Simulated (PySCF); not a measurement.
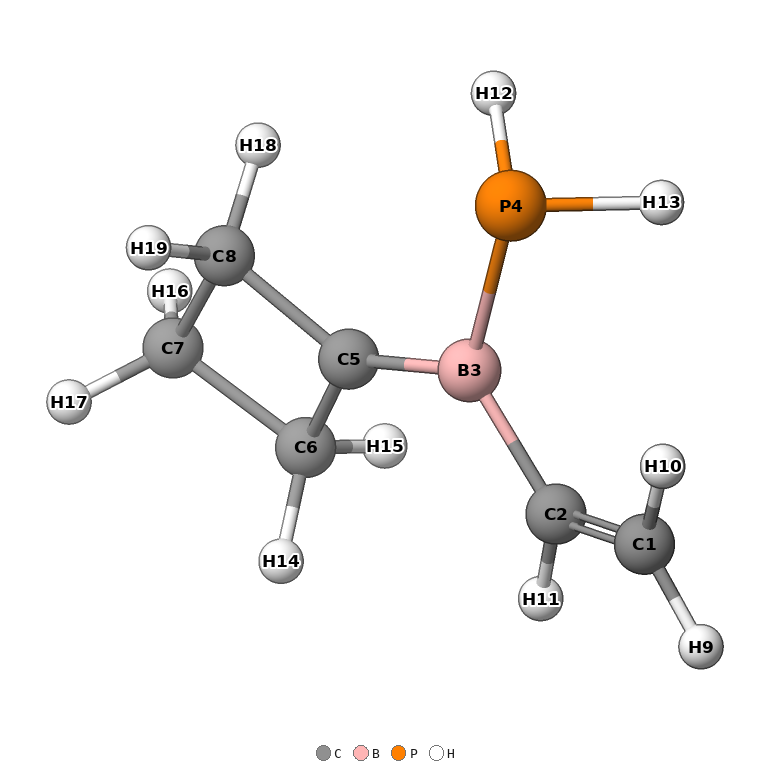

The species is neutral and a spin doublet. The geometry was computed by an optimisation with GFN2-xTB. No frequency run is at hand to confirm it as a minimum. Level of theory: UKS B3LYP, pcH-1 on B C H P, non-relativistic (PySCF 2.14.0).

Give the isotropic hyperfine couplings (Fermi-contact term alone) of C1, C2, B3, P4, C5, C6, C7, C8, H9, H10, H11, H12, H13, H14, H15, H16, H17, H18, H19.

```csv
atom,isotope,a_iso (MHz)
C1,13C,6.6
C2,13C,−3.1
B3,11B,−13.8
P4,31P,86.9
C5,13C,50.6
C6,13C,−21.6
C7,13C,2.8
C8,13C,−20.9
H9,1H,−6.1
H10,1H,−5.8
H11,1H,5.3
H12,1H,18.3
H13,1H,10.7
H14,1H,89.4
H15,1H,84.5
H16,1H,−2.4
H17,1H,−1.3
H18,1H,94.4
H19,1H,73.7
```

The geometry is semi-empirical. Around B, P such bond lengths and angles can be off by a tenth of an ångström or more and by several degrees, and values that hang on the shape move with them.

The PySCF run behind this (19 atoms in its input) took 2.2 min on one thread of Arm Neoverse V1, with a peak memory of 1.1 GiB. The host was shared with other jobs.
